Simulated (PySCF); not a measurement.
**C2H4AlCl (SMILES C=[CH][AlH][Cl]) at 5 levels**

We compute a comparison of 5 runs (HF/3-21G, HF/def2-SVP, B3LYP/6-31G*, BLYP/6-31G*, TPSSh/def2-TZVP) of C2H4AlCl. 

The calculation is run with PySCF 2.14.0.

## Step 1: Starting point

C2H4AlCl: 8 atoms, total charge 0, spin state singlet. As SMILES, `C=[CH][AlH][Cl]`. The coordinates come from a PBE0-D4/def2-TZVP relaxation. This is one conformer, not always the lowest.

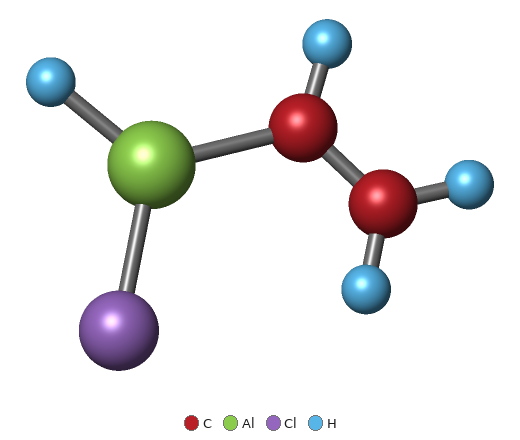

The structure, seen from a chosen angle (carbon red, aluminium green, chlorine purple, hydrogen blue).

## Step 2: Energy and gradient at HF/3-21G (run 1)

The input, run.py:

```python
import pyscf.grad
from pyscf import gto

mol = gto.M(
    atom='''
C     -0.360500     1.303800    -0.310600
C      0.455600     0.478900     0.350300
Al     0.279600    -1.437300     0.212700
Cl    -1.264200    -2.156100    -1.022900
H     -1.156200     0.930300    -0.951000
H     -0.276800     2.387000    -0.246600
H      1.226800     0.936000     0.970800
H      1.187800    -2.499800     0.941600
''',
    max_memory=1860,
    basis='3-21g',
    spin=0,
    verbose=3,
)

hf = mol.RHF()
hf.conv_tol = 1e-10
hf.kernel()
if not hf.converged:
    hf = hf.newton().run(hf.mo_coeff, hf.mo_occ)

e_tot = hf.e_tot
print('E = %.10f Eh' % e_tot)
grad = hf.Gradients().kernel()
hf.analyze()
```

The run is started by

```sh
$ OMP_NUM_THREADS=1 python run.py
```

The program printed:

```text
converged SCF energy = -775.568012536161
E = -775.5680125362 Eh
--------------- RHF gradients ---------------
         x                y                z
0 C     0.0007766795    -0.0006559701     0.0005982676
1 C     0.0007022184    -0.0168034289     0.0006426350
2 Al    -0.0260140221    -0.0062586159    -0.0208551121
3 Cl     0.0253789106     0.0121192526     0.0203224612
4 H    -0.0059239296    -0.0044996091    -0.0047572644
5 H     0.0009342865     0.0086898569     0.0007213177
6 H     0.0049256085     0.0049093320     0.0039646646
7 H    -0.0007797519     0.0024991825    -0.0006369696
----------------------------------------------
**** MO energy ****
MO #1   energy= -104.08068658266   occ= 2
MO #2   energy= -58.1061548924554  occ= 2
MO #3   energy= -11.2007908018274  occ= 2
MO #4   energy= -11.1702473136715  occ= 2
MO #5   energy= -10.4753700080615  occ= 2
MO #6   energy= -7.93845506591729  occ= 2
MO #7   energy= -7.93536299176182  occ= 2
MO #8   energy= -7.93512725174906  occ= 2
MO #9   energy= -4.91263249915463  occ= 2
MO #10  energy= -3.2168225535891   occ= 2
MO #11  energy= -3.21596639390898  occ= 2
MO #12  energy= -3.21414130437855  occ= 2
MO #13  energy= -1.07866601866136  occ= 2
MO #14  energy= -1.04249920756174  occ= 2
MO #15  energy= -0.782838513588068 occ= 2
MO #16  energy= -0.649607982348915 occ= 2
MO #17  energy= -0.592928479027157 occ= 2
MO #18  energy= -0.551473754274977 occ= 2
MO #19  energy= -0.480086149206811 occ= 2
MO #20  energy= -0.463057435089754 occ= 2
MO #21  energy= -0.460430581545529 occ= 2
MO #22  energy= -0.421080122605219 occ= 2
MO #23  energy= -0.394602707967867 occ= 2
MO #24  energy= 0.0431933859791815 occ= 0
MO #25  energy= 0.127559765425388  occ= 0
MO #26  energy= 0.158298021981379  occ= 0
MO #27  energy= 0.178494820977189  occ= 0
MO #28  energy= 0.223508711128076  occ= 0
MO #29  energy= 0.268333888163053  occ= 0
MO #30  energy= 0.311466533803652  occ= 0
MO #31  energy= 0.348371756427407  occ= 0
MO #32  energy= 0.350990075741965  occ= 0
MO #33  energy= 0.383707558107601  occ= 0
MO #34  energy= 0.42143907961835   occ= 0
MO #35  energy= 0.499179978858449  occ= 0
MO #36  energy= 0.564802825756156  occ= 0
MO #37  energy= 0.793885989353393  occ= 0
MO #38  energy= 0.839598230321862  occ= 0
MO #39  energy= 0.8742236861478    occ= 0
MO #40  energy= 0.923534234328847  occ= 0
MO #41  energy= 0.985308634371588  occ= 0
MO #42  energy= 0.998636857559089  occ= 0
MO #43  energy= 1.04561110634878   occ= 0
MO #44  energy= 1.08594093600034   occ= 0
MO #45  energy= 1.13652760911069   occ= 0
MO #46  energy= 1.30153493442055   occ= 0
MO #47  energy= 1.30738468118775   occ= 0
MO #48  energy= 1.35899852621567   occ= 0
MO #49  energy= 1.42422851452397   occ= 0
MO #50  energy= 1.62292020158107   occ= 0
MO #51  energy= 1.70929998290114   occ= 0
MO #52  energy= 1.9767000332783    occ= 0
 ** Mulliken atomic charges  **
charge of    0C =     -0.12653
charge of    1C =     -0.41063
charge of    2Al =      0.74483
charge of    3Cl =     -0.37358
charge of    4H =      0.10233
charge of    5H =      0.10287
charge of    6H =      0.10543
charge of    7H =     -0.14471
Dipole moment(X, Y, Z, Debye):  1.73075,  2.10582,  1.38058
```

Run time: 1.3 s. Hardware: 1 thread of Arm Neoverse V2, shared host; peak memory 0.13 GiB.

## Step 3: Energy and gradient at HF/def2-SVP (run 2)

The input, run.py:

```python
from pyscf import gto

molecule = gto.M(
    atom=[
    ('C', (-0.360500, 1.303800, -0.310600)),
    ('C', (0.455600, 0.478900, 0.350300)),
    ('Al', (0.279600, -1.437300, 0.212700)),
    ('Cl', (-1.264200, -2.156100, -1.022900)),
    ('H', (-1.156200, 0.930300, -0.951000)),
    ('H', (-0.276800, 2.387000, -0.246600)),
    ('H', (1.226800, 0.936000, 0.970800)),
    ('H', (1.187800, -2.499800, 0.941600)),
],
    basis='def2-svp',
    verbose=3,
    max_memory=1860,
)

mf = molecule.RHF()
mf.conv_tol = 1e-10
mf.kernel()
if not mf.converged:
    mf = mf.newton().run(mf.mo_coeff, mf.mo_occ)

e_tot = mf.e_tot
print('E(%s) = %.9f' % ('HF', e_tot))
grad = mf.nuc_grad_method().kernel()
mf.analyze()
```

The run is started by

```sh
$ OMP_NUM_THREADS=1 python run.py
```

The program printed:

```text
converged SCF energy = -779.255839410377
[... 16 lines left out ...]
MO #7   energy= -8.00502655878538  occ= 2
[... 6 lines left out ...]
MO #14  energy= -1.02382828908853  occ= 2
[... 6 lines left out ...]
MO #21  energy= -0.458752744308726 occ= 2
[... 6 lines left out ...]
MO #28  energy= 0.201558805835715  occ= 0
[... 6 lines left out ...]
MO #35  energy= 0.495927099033689  occ= 0
[... 6 lines left out ...]
MO #42  energy= 0.706507248648601  occ= 0
[... 6 lines left out ...]
MO #49  energy= 0.895040225489388  occ= 0
[... 6 lines left out ...]
MO #56  energy= 1.1040331857719    occ= 0
[... 6 lines left out ...]
MO #63  energy= 1.52171633051669   occ= 0
[... 6 lines left out ...]
MO #70  energy= 2.00390616779504   occ= 0
[... 6 lines left out ...]
MO #77  energy= 2.62272489094686   occ= 0
[... 6 lines left out ...]
MO #84  energy= 3.55407089414928   occ= 0
[... 9 lines left out ...]
Dipole moment(X, Y, Z, Debye):  0.91364,  1.51553,  0.72792
```

Run time: 3.9 s. Hardware: 1 thread of Arm Neoverse V2, shared host; peak memory 0.17 GiB.

## Step 4: Energy and gradient at B3LYP/6-31G(d) (spherical functions) (run 3)

The input, mol.xyz:

```xyz
8
C2H4AlCl
C     -0.360500     1.303800    -0.310600
C      0.455600     0.478900     0.350300
Al     0.279600    -1.437300     0.212700
Cl    -1.264200    -2.156100    -1.022900
H     -1.156200     0.930300    -0.951000
H     -0.276800     2.387000    -0.246600
H      1.226800     0.936000     0.970800
H      1.187800    -2.499800     0.941600
```

The input, job.py:

```python
import pyscf.grad
from pyscf import gto, dft

molecule = gto.Mole()
molecule.atom = 'mol.xyz'
molecule.charge = 0
molecule.max_memory = 1860
molecule.verbose = 4
molecule.spin = 0
molecule.basis = '6-31g*'
molecule.build()

mf = dft.RKS(molecule)
mf.xc = 'b3lyp'
mf.grids.level = 5
mf.conv_tol = 1e-10
mf.kernel()
if not mf.converged:
    mf = mf.newton().run(mf.mo_coeff, mf.mo_occ)

etot = mf.e_tot
print('E = %.10f Eh' % etot)
grad = mf.Gradients().kernel()
dip = mf.dip_moment()
pop, q = mf.mulliken_pop()
```

The run is started by

```sh
$ OMP_NUM_THREADS=1 python job.py
```

The program printed:

```text
PySCF version 2.14.0

[... 76 lines left out ...]
converged SCF energy = -781.28522347948
[... 13 lines left out ...]
Dipole moment(X, Y, Z, Debye):  1.02210,  1.69535,  0.81457
[... 42 lines left out ...]
pop of  2 Al 3dxy         0.05332
pop of  2 Al 3dyz         0.03982
pop of  2 Al 3dz^2        0.02385
pop of  2 Al 3dxz         0.03103
pop of  2 Al 3dx2-y2      0.05013
pop of  3 Cl 1s           1.99967
pop of  3 Cl 2s           1.99686
pop of  3 Cl 3s           1.40133
pop of  3 Cl 4s           0.53881
pop of  3 Cl 2px          1.99082
pop of  3 Cl 2py          1.99153
pop of  3 Cl 2pz          1.99105
pop of  3 Cl 3px          1.18665
pop of  3 Cl 3py          1.25546
pop of  3 Cl 3pz          1.20203
pop of  3 Cl 4px          0.52412
pop of  3 Cl 4py          0.62382
pop of  3 Cl 4pz          0.57310
pop of  3 Cl 3dxy         0.00202
pop of  3 Cl 3dyz         0.00138
pop of  3 Cl 3dz^2        0.00126
pop of  3 Cl 3dxz         0.00368
pop of  3 Cl 3dx2-y2      0.00178
pop of  4 H 1s            0.52915
pop of  4 H 2s            0.30507
pop of  5 H 1s            0.53024
pop of  5 H 2s            0.32059
pop of  6 H 1s            0.52736
pop of  6 H 2s            0.32901
pop of  7 H 1s            0.49222
pop of  7 H 2s            0.58944
 ** Mulliken atomic charges  **
charge of    0C =     -0.28889
charge of    1C =     -0.26410
charge of    2Al =      0.46143
charge of    3Cl =     -0.28536
charge of    4H =      0.16578
charge of    5H =      0.14917
charge of    6H =      0.14363
charge of    7H =     -0.08167
```

Wall time 20 s (1 thread of Arm Neoverse V2, shared host); peak memory 0.71 GiB.

Run 4 isn't shown in full; the table further down has it.

## Step 5: Energy and gradient at TPSSh/def2-TZVP (run 5)

The input, job.py:

```python
# C=[CH][AlH][Cl]
import pyscf.grad
from pyscf import gto, dft

system = gto.M(
    atom='''
C     -0.681246     2.463825    -0.586949
C      0.860959     0.904990     0.661971
Al     0.528367    -2.716103     0.401945
Cl    -2.388992    -4.074438    -1.933001
H     -2.184901     1.758012    -1.797130
H     -0.523076     4.510776    -0.466006
H      2.318316     1.768784     1.834546
H      2.244617    -4.723937     1.779366
''',
    max_memory=1860,
    verbose=3,
    unit='bohr',
    basis='def2-tzvp',
)

mf = dft.RKS(system)
mf.xc = 'tpssh'
mf.grids.level = 5
mf.conv_tol = 1e-10
mf.kernel()
if not mf.converged:
    mf = mf.newton().run(mf.mo_coeff, mf.mo_occ)

etot = mf.e_tot
print('Final energy', etot)
grad = mf.Gradients().kernel()
mf.analyze()
```

The run is started by

```sh
$ OMP_NUM_THREADS=1 python job.py
```

The program printed:

```text
converged SCF energy = -781.377603952492
[... 15 lines left out ...]
MO #6   energy= -7.10226617105825  occ= 2
[... 13 lines left out ...]
MO #20  energy= -0.317681187868705 occ= 2
[... 13 lines left out ...]
MO #34  energy= 0.148438388556812  occ= 0
[... 13 lines left out ...]
MO #48  energy= 0.385058871673504  occ= 0
[... 13 lines left out ...]
MO #62  energy= 0.685385129335927  occ= 0
[... 13 lines left out ...]
MO #76  energy= 1.03768876165615   occ= 0
[... 13 lines left out ...]
MO #90  energy= 1.74920933712662   occ= 0
[... 13 lines left out ...]
MO #104 energy= 2.08212511614736   occ= 0
[... 13 lines left out ...]
MO #118 energy= 2.43485763129991   occ= 0
[... 13 lines left out ...]
MO #132 energy= 3.13953500410805   occ= 0
[... 13 lines left out ...]
MO #146 energy= 4.3741899283579    occ= 0
[... 13 lines left out ...]
MO #160 energy= 24.8583819573007   occ= 0
[... 9 lines left out ...]
Dipole moment(X, Y, Z, Debye):  0.84154,  1.45135,  0.67097
```

Wall time 2.3 min (1 thread of Arm Neoverse V2, shared host); peak memory 2 GiB.

## Step 6: The series

```tsv
run	level	integration grid	energy (Eh)	dipole moment (D)	HOMO energy (eV)	LUMO energy (eV)	wall time
1	HF/3-21G	–	-775.568013	3.06	-10.74	1.18	1.3 s
2	HF/def2-SVP	–	-779.255839	1.91	-10.58	1.48	3.9 s
3	B3LYP/6-31G* (spherical functions)	5	-781.285223	2.14	-7.82	-1.72	20 s
4	BLYP/6-31G* (spherical functions)	5	-781.195533	2.08	-6.73	-2.19	21 s
5	TPSSh/def2-TZVP	5	-781.377604	1.81	-7.62	-2.02	2.3 min
```

## Step 7: Results

| quantity | value |
| --- | --- |
| run 5: total energy | -781.37760 Eh |
| run 5: dipole moment | 1.81 D |
| run 5: HOMO energy | -7.62 eV |
| run 5: LUMO energy | -2.02 eV |
| run 5: HOMO–LUMO gap | 5.60 eV |
| run 5: largest force on an atom | 0.277 eV/Å |

In words: The dipole moment (its size) runs from 1.81 D (TPSSh/def2-TZVP) to 3.06 D (HF/3-21G). The two ends differ in method and basis. The HOMO–LUMO gap runs from 4.54 eV (BLYP/6-31G*) to 12.06 eV (HF/def2-SVP). Totals of different functionals can't be ranked against each other. All runs together took 3.1 min, the longest 2.3 min.
